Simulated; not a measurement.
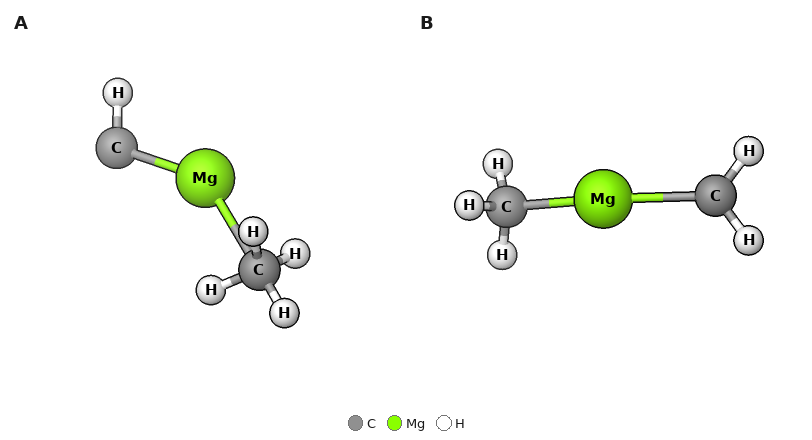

2 stationary structures of one formula. The species has charge +1 and is a spin singlet. Geometries: PBE0-D4/def2-TZVP. Electronic energies: B3LYP-D4/def2-TZVPP, without zero-point energy. No frequency run is at hand to confirm each as a minimum. Each is one conformer, not always the lowest.

### Rank them by energy, lowest first.

B is lowest; A lies 126.4 kJ/mol above it (Cs).

Give E(B) − E(A) in kJ/mol at these levels too: PBE-D4/def2-TZVPP; ωB97M-V/def2-TZVPP; PBE0-D4/def2-TZVPP; RHF-CCSD(T) (frozen core)/def2-TZVPP; r2SCAN-D4/def2-TZVPP; PBE0-D4/def2-TZVP; B3LYP-D4/def2-TZVPP.

| level | E(B) − E(A) (kJ/mol) |
| --- | --- |
| PBE-D4/def2-TZVPP | −134.5 |
| ωB97M-V/def2-TZVPP | −124.4 |
| PBE0-D4/def2-TZVPP | −126.2 |
| RHF-CCSD(T) (frozen core)/def2-TZVPP | −113.7 |
| r2SCAN-D4/def2-TZVPP | −132.3 |
| PBE0-D4/def2-TZVP | −127.2 |
| B3LYP-D4/def2-TZVPP | −126.4 |

Cost: 14 timed runs behind this (inputs of 8 atoms) took 1.6 to 31 s of wall time each (median 4.4 s), on 2 threads of Arm Neoverse V2. The hosts were shared, so the times are rough. The program was a development build.
